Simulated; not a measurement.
**Two runs on MoN₂H₃ClO**

System: MoN₂H₃ClO, SMILES [NH]=[Mo](=[NH])([OH])[Cl].
Method of the first run: RKS wB97M-V/def2-SVP.

The geometry comes from this level: PBE0-D4/def2-TZVP. Text and figures count atoms from 1; the logs count them from 0 in places.

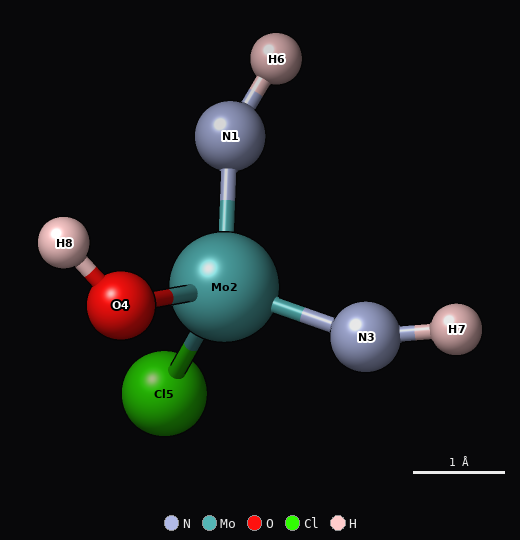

The structure (ball-and-stick view, seen at a tilt; atoms are numbered from 1 in the order of the input). Sticks mark near contacts. Bond lengths as drawn: Cl–Mo 2.28 Å, H–N 1.01 Å, H–O 0.96 Å, Mo–N 1.72 Å and Mo–O 1.88 Å.

## The input, the first run
```yaml
crystal:
  periodic: [false, false, false]
  atoms:
    - {symbol: N, position_ang: [-1.065226, 0.803639, 0.662345]}
    - {symbol: Mo, position_ang: [0.069973, 0.017065, -0.362096]}
    - {symbol: N, position_ang: [1.639313, 0.095836, 0.330713]}
    - {symbol: O, position_ang: [-0.396230, -1.799731, -0.517031]}
    - {symbol: Cl, position_ang: [0.108553, 1.136206, -2.349677]}
    - {symbol: H, position_ang: [-1.301047, 1.360273, 1.473575]}
    - {symbol: H, position_ang: [2.326307, 0.406786, 1.003937]}
    - {symbol: H, position_ang: [-1.289643, -2.077074, -0.297466]}
basis:
  gaussian: {orbitals: def2-SVP}
hamiltonian: {xc: {name: wB97M-V}}
output: {orbitals: {seedname: orbitals}}
```

Hardware: 4 CPU threads, shared host.

## Output (the first run)
```
Functional definition: wB97M-V
  parameter omega = 0.3/bohr
  parameter cx = 0.15
  parameter cx01 = 1.007
  parameter cx10 = 0.259
  parameter css00 = 0.443
  parameter css04 = -1.437
  parameter css10 = -4.535
  parameter css20 = -3.390
  parameter css43 = 4.278
  parameter cos00 = 1.000
  parameter cos10 = 1.358
  parameter cos20 = 2.924
  parameter cos21 = -8.812
  parameter cos60 = -1.390
  parameter cos61 = 9.142
  parameter b = 6.0
  parameter c = 0.01
  gx(w, u) = 1 - cx + cx01*u + cx10*w
  gss(w, u) = css00 + css04*u^4 + css10*w + css20*w^2 + css43*w^4*u^3
  gos(w, u) = cos00 + cos10*w + (cos20 + cos21*u)*w^2 + (cos60 + cos61*u)*w^6
  exchange = spin_sum(e_x_unif_sr(omega)*gx(b97_w, b97_u_x)) + cx*exact_x_sr(omega) + exact_x_lr(omega)
  correlation = spin_sum(e_c_pw_mod_same_spin*gss(b97_w, b97_u_same))
      + integral(e_c_pw_mod_opposite_spin*gos(b97_w_opposite, b97_u_opposite)) + vv10(b, c)
1188 factors; their error is unknown
252 factors; integrals over basis functions are off by at most 7.3e-6 eV
mean field evaluation 1: about -19430.4723 eV, gradient 8.4e1 eV
mean field evaluation 2: about -19381.7236 eV, gradient 1.8e2 eV
mean field evaluation 4: about -19444.2301 eV, gradient 8.4e0 eV
mean field evaluation 8: about -19444.3664 eV, gradient 2.3e-1 eV
mean field evaluation 16: about -19444.3953 eV, gradient 1.2e-3 eV
mean field -19444.39530903 eV, -714.5683477223 hartree, gradient 7.6e-5 eV, S^2 0.000000; 0 other end points of the search recorded, 0 dependent functions left out
reference -19444.39539440 eV, -714.5683508595 hartree; 28, 28 occupied and 78, 78 virtual orbitals, 1188 factors
Total energy: -19444.39539440 eV, -714.5683508595 hartree
```

The second run used a changed input.

## The two runs side by side

| quantity | the first run | the second run |
| --- | --- | --- |
| outcome | converged | converged |
| total energy (hartree) | −714.568351 | −715.009826 |
| HOMO (eV) | −10.16 | −10.33 |
| LUMO (eV) | 0.33 | 0.04 |
| basis functions | 106 | 412 |
| wall time (shared host) | 2.4 s | 12 s |

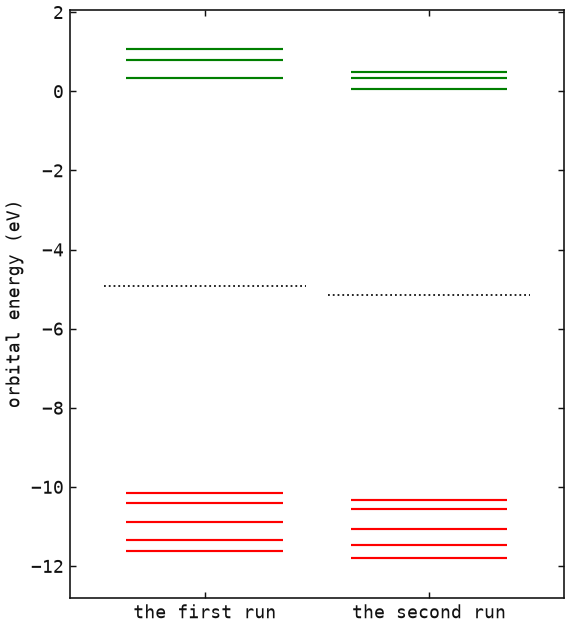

The five highest filled and three lowest empty orbital energies of the two runs; the dotted lines part filled from empty levels. The HOMO–LUMO gap is 10.49 eV in the first run and 10.37 eV in the second run.

Which change of the input explains these differences?

The change (lines with − go, lines with + come):
```diff
-  gaussian: {orbitals: def2-SVP}
+  gaussian: {orbitals: "def2-QZVPP.json"}
```

The total energy of the second run is 277.0 kcal/mol lower, which measures the change of settings and not a stability. The HOMO goes from −10.16 to −10.33 eV. The LUMO goes from 0.33 to 0.04 eV. The basis functions go from 106 to 412.

## Output (the second run)
```
Functional definition: wB97M-V
  parameter omega = 0.3/bohr
  parameter cx = 0.15
  parameter cx01 = 1.007
  parameter cx10 = 0.259
  parameter css00 = 0.443
  parameter css04 = -1.437
  parameter css10 = -4.535
  parameter css20 = -3.390
  parameter css43 = 4.278
  parameter cos00 = 1.000
  parameter cos10 = 1.358
  parameter cos20 = 2.924
  parameter cos21 = -8.812
  parameter cos60 = -1.390
  parameter cos61 = 9.142
  parameter b = 6.0
  parameter c = 0.01
  gx(w, u) = 1 - cx + cx01*u + cx10*w
  gss(w, u) = css00 + css04*u^4 + css10*w + css20*w^2 + css43*w^4*u^3
  gos(w, u) = cos00 + cos10*w + (cos20 + cos21*u)*w^2 + (cos60 + cos61*u)*w^6
  exchange = spin_sum(e_x_unif_sr(omega)*gx(b97_w, b97_u_x)) + cx*exact_x_sr(omega) + exact_x_lr(omega)
  correlation = spin_sum(e_c_pw_mod_same_spin*gss(b97_w, b97_u_same))
      + integral(e_c_pw_mod_opposite_spin*gos(b97_w_opposite, b97_u_opposite)) + vv10(b, c)
1460 factors; their error is unknown
324 factors; integrals over basis functions are off by at most 2.8e-5 eV
mean field evaluation 1: about -19439.9068 eV, gradient 9.8e1 eV
mean field evaluation 2: about -19378.1972 eV, gradient 2.2e2 eV
mean field evaluation 4: about -19456.1477 eV, gradient 1.2e1 eV
mean field evaluation 8: about -19456.3923 eV, gradient 3.6e-1 eV
mean field evaluation 16: about -19456.4085 eV, gradient 2.2e-3 eV
mean field -19456.40847697 eV, -715.0098235014 hartree, gradient 2.3e-5 eV, S^2 0.000000; 0 other end points of the search recorded, 0 dependent functions left out
reference -19456.40853938 eV, -715.0098257949 hartree; 28, 28 occupied and 384, 384 virtual orbitals, 1460 factors
Total energy: -19456.40853938 eV, -715.0098257949 hartree
```
